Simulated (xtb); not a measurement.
# SiH2 (SMILES [H][Si][H]): GFN2-xTB

Aim: the vertical electron affinity of SiH2 at GFN2-xTB, from 2 runs. 

The results are computed with xtb 6.7.1.

6 further runs of the same task are left out: 1 for a known fault of the program, 5 set aside as unsound or not needed.

## 1. Starting point

SiH2: 3 atoms, total charge 0, spin state singlet. As SMILES, `[H][Si][H]`. The shape is that of a GFN2-xTB optimisation.

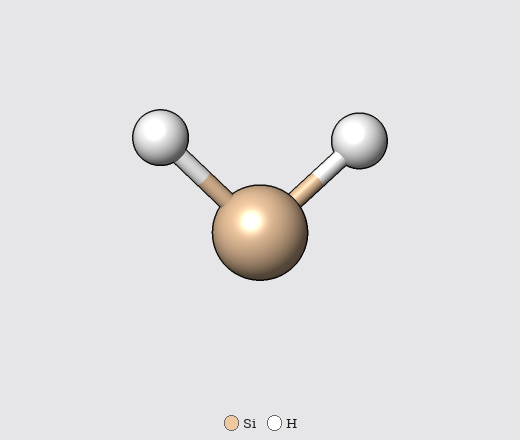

The structure, seen from a chosen angle (silicon light orange, hydrogen white).

## 2. Energy and gradient at GFN2-xTB

in.coord

```
$coord angs
     0.0052200    -0.0081600    -0.6557000  Si
     1.1102300    -0.0200100     0.3374100  H
    -1.1154500     0.0281700     0.3182900  H
$end
```

Command:

```sh
$ xtb in.coord --gfn2 --grad > out.txt 2> xtb.err
```

What it wrote, cut to the lines that bear on the results:

```text
* xtb version 6.7.1
[...]
          :  # basis functions                  12          :
[...]
          :  # electrons                         6          :
[...]
          :  Hamiltonian                  GFN2-xTB          :
[...]
          :  net charge                          0          :
          :  unpaired electrons                  0          :
[...]
   *** convergence criteria satisfied after 10 iterations ***
[...]
         ::                     SUMMARY                     ::
         :::::::::::::::::::::::::::::::::::::::::::::::::::::
         :: total energy              -2.669801332680 Eh    ::
         :: gradient norm              0.000259416108 Eh/a0 ::
         :: HOMO-LUMO gap              2.165771835561 eV    ::
         ::.................................................::
         :: SCC energy                -2.685202219071 Eh    ::
         :: -> isotropic ES            0.000930876523 Eh    ::
         :: -> anisotropic ES         -0.000178833641 Eh    ::
         :: -> anisotropic XC         -0.010232119872 Eh    ::
         :: -> dispersion             -0.000812903657 Eh    ::
         :: repulsion energy           0.015400886391 Eh    ::
         :: add. restraining           0.000000000000 Eh    ::
         :: total charge              -0.000000000000 e     ::
         :::::::::::::::::::::::::::::::::::::::::::::::::::::
[...]
         3        2.0000           -0.3128103              -8.5120 (HOMO)
         4                         -0.2332196              -6.3462 (LUMO)
[...]
     #   Z          covCN         q      C6AA      α(0)
     1  14 Si       1.823     0.267   190.518    29.333
     2   1 H        0.911    -0.134     6.914     4.113
     3   1 H        0.912    -0.134     6.906     4.111
[...]
     #   Z sym  total        # sym  WBO       # sym  WBO       # sym  WBO
 ---------------------------------------------------------------------------
     1  14 Si   1.904 --     3 H    0.952     2 H    0.952
     2   1 H    0.982 --     1 Si   0.952
     3   1 H    0.982 --     1 Si   0.952
 ---------------------------------------------------------------------------
[...]
molecular dipole:
                 x           y           z       tot (Debye)
 q only:        0.004      -0.006      -0.497
   full:       -0.002       0.002       0.161       0.410
molecular quadrupole (traceless):
[...]
          | TOTAL ENERGY               -2.669801332680 Eh   |
          | GRADIENT NORM               0.000259416108 Eh/α |
          | HOMO-LUMO GAP               2.165771835561 eV   |
           -------------------------------------------------
[...]
```

Standard error:

```text
normal termination of xtb
```

Run time: 0.043 s. Hardware: 1 thread of Intel Xeon Platinum 8259CL at 2.50GHz (Skylake/Cascade Lake), shared host.

## 3. The doublet anion

input.inp

```
$chrg -1
$spin 1
$end
```

geom.xyz

```xyz
3
start
Si     0.005220    -0.008160    -0.655700
H      1.110230    -0.020010     0.337410
H     -1.115450     0.028170     0.318290
```

Command:

```sh
$ xtb geom.xyz -I input.inp --json --grad --gfn 2 -P 1 > xtb.out
```

What it wrote, cut to the lines that bear on the results:

```text
* xtb version 6.7.1
[...]
          :  # basis functions                  12          :
[...]
          :  # electrons                         7          :
[...]
          :  Hamiltonian                  GFN2-xTB          :
[...]
          :  net charge                         -1          :
          :  unpaired electrons                  1          :
[...]
   *** convergence criteria satisfied after 12 iterations ***
[...]
         ::                     SUMMARY                     ::
         :::::::::::::::::::::::::::::::::::::::::::::::::::::
         :: total energy              -2.774071445487 Eh    ::
         :: gradient norm              0.055849375767 Eh/a0 ::
         :: HOMO-LUMO gap              3.548167530053 eV    ::
         ::.................................................::
         :: SCC energy                -2.789472331877 Eh    ::
         :: -> isotropic ES            0.106379983555 Eh    ::
         :: -> anisotropic ES          0.000069517635 Eh    ::
         :: -> anisotropic XC          0.001691989175 Eh    ::
         :: -> dispersion             -0.001293098096 Eh    ::
         :: repulsion energy           0.015400886391 Eh    ::
         :: add. restraining           0.000000000000 Eh    ::
         :: total charge              -1.000000000000 e     ::
         :::::::::::::::::::::::::::::::::::::::::::::::::::::
[...]
         4        1.0000           -0.0302634              -0.8235 (HOMO)
         5                          0.1001294               2.7247 (LUMO)
[...]
     #   Z          covCN         q      C6AA      α(0)
     1  14 Si       1.823    -0.544   236.674    32.693
     2   1 H        0.911    -0.228    13.191     5.681
     3   1 H        0.912    -0.228    13.169     5.676
[...]
molecular dipole:
                 x           y           z       tot (Debye)
 q only:       -0.004       0.005       0.392
   full:       -0.015       0.022       1.741       4.425
molecular quadrupole (traceless):
[...]
          | TOTAL ENERGY               -2.774071445487 Eh   |
          | GRADIENT NORM               0.055849375767 Eh/α |
          | HOMO-LUMO GAP               3.548167530053 eV   |
           -------------------------------------------------
[...]
```

Standard error:

```text
normal termination of xtb
```

Run time: 0.051 s. Hardware: 1 thread of Intel Xeon Platinum 8259CL at 2.50GHz (Skylake/Cascade Lake), shared host.

## 4. Summary of results

At GFN2-xTB:

| quantity | value |
| --- | --- |
| singlet SiH2: total energy | -2.66980 Eh |
| singlet SiH2: dipole moment | 0.41 D |
| singlet SiH2: HOMO energy | -8.51 eV |
| singlet SiH2: LUMO energy | -6.35 eV |
| singlet SiH2: HOMO–LUMO gap | 2.17 eV |
| singlet SiH2: dispersion energy | -2.13 kJ/mol |
| singlet SiH2: largest force on an atom | 0.010 eV/Å |
| singlet SiH2: mean polarisability (D4 model) | 37.6 bohr³ |
| doublet anion: total energy | -2.77407 Eh |
| doublet anion: HOMO energy (partly filled) | -0.82 eV |
| doublet anion: LUMO energy | 2.72 eV |
| doublet anion: dispersion energy | -3.40 kJ/mol |
| doublet anion: largest force on an atom | 2.261 eV/Å |
| doublet anion: mean polarisability (D4 model) | 44.1 bohr³ |
| vertical electron affinity (to the doublet anion) | 2.837 eV |

What this shows: At fixed nuclei the extra electron is bound by 2.84 eV (65 kcal/mol). A minimal valence basis can't be trusted even for the sign of an electron affinity. xTB total energies overstate such differences by several eV unless an empirical shift is taken off; none is applied here.
